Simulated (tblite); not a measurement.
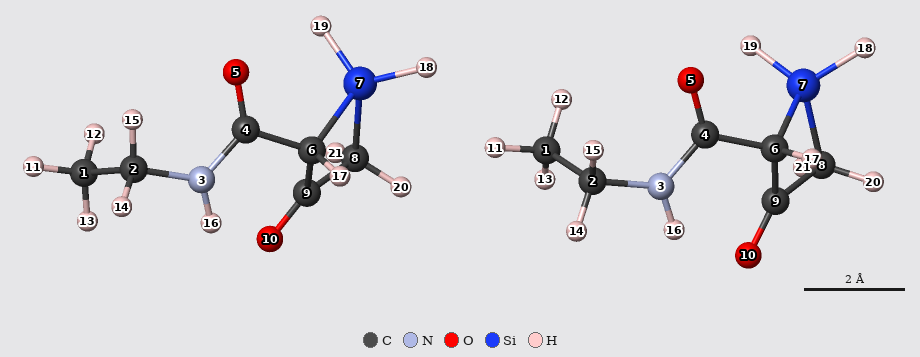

Two geometries of C6H11NO2Si, drawn at one scale. One is the start of a relaxation, the other its converged end. A ball-and-stick model, seen at a tilt.

These are results of tblite 0.8.0, GFN2-xTB geometry optimisation, gas phase, not measurements. 

### Which one is relaxed?

The left one is the relaxed one. H13 moves most after the best rigid fit: 0.91 Å. Largest moves by element: H 0.91 Å, O 0.60 Å, C 0.46 Å, Si 0.40 Å, N 0.20 Å. Some distances before and after: Si7–C8 1.868 → 1.925 Å, C8–C9 1.557 → 1.510 Å, C6–Si7 1.878 → 1.917 Å, C6–C9 1.548 → 1.514 Å. Among the angles between lasting bonds that change: Si7–C8–H21 115.1° → 121.7°, C4–C6–H17 113.4° → 107.2°, H20–C8–H21 110.5° → 106.6°. Among other motions, torsion angles change about C2–N3 by about 30°, C4–C6 by about 25°. After 114 geometry steps the energy has fallen by 9.18 kcal/mol. The run took 2 s on 1 thread of Arm Neoverse N1, with other jobs on the host.
